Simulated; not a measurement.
The calculation's input:

```
crystal:
  periodic: [false, false, false]
  atoms:
    - symbol: Br
      position_ang: [-1.387051, 0.415080, 1.131585]
    - symbol: Ge
      position_ang: [0.030027, -0.818206, -1.065230]
    - symbol: H
      position_ang: [-1.356935, 1.751916, 0.620682]
    - symbol: H
      position_ang: [-1.127490, -1.925310, -0.991146]
    - symbol: H
      position_ang: [0.862539, -1.559522, 0.087057]
basis:
  gaussian: {orbitals: def2-TZVPD}
hamiltonian: {xc: {name: PBE0}}
output: {forces: true, orbitals: {seedname: orbitals}}
```

Run with:

```sh
dft run input.yaml --threads 1 --pin off --max-ram 2610MiB --events-out events.jsonl --progress --plain --runs-dir runs
```

Geometry: B3LYP-D3(BJ)/def2-SVP.

Level of theory: isolated molecule in a Gaussian basis; Kohn-Sham density functional theory, functional PBE0.

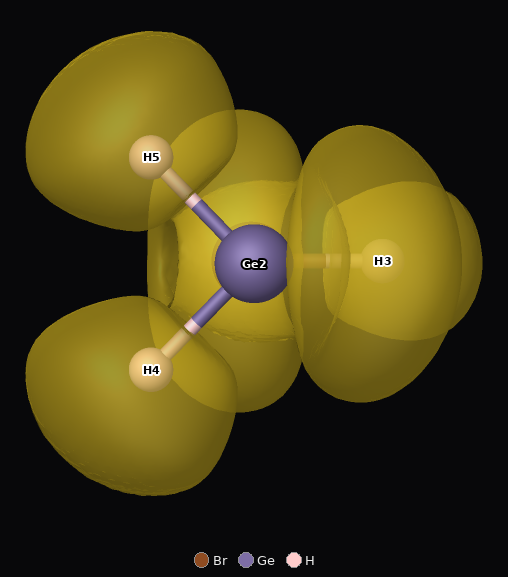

BrGeH₃. Isosurface of the ELF at 0.75 (yellow), seen at an oblique angle. Only the valence region is drawn (cores and ρ < 0.01 e/Å³ removed).

Q: Describe the localisation domains.

A: The surface consists of three regions around hydrogen nuclei, one lobe on Ge, pointing away from the bonds (lone pairs) and one region wrapped around Br (its valence shell).

Values along some short contacts:
Ge–Br (2.89 Å): the ELF peaks at about 0.85 in the valence shell of Br, 1.0 Å from its nucleus, and is about 0.40 at the midpoint. Br–H (1.43 Å): the ELF climbs to about 1 towards the hydrogen, as it does in any bond to H.

The run behind this (5 atoms in its input) took 14 s (wall time) on one thread of AMD EPYC (Zen 3). The host was shared, so the time is rough. The program was a development build.
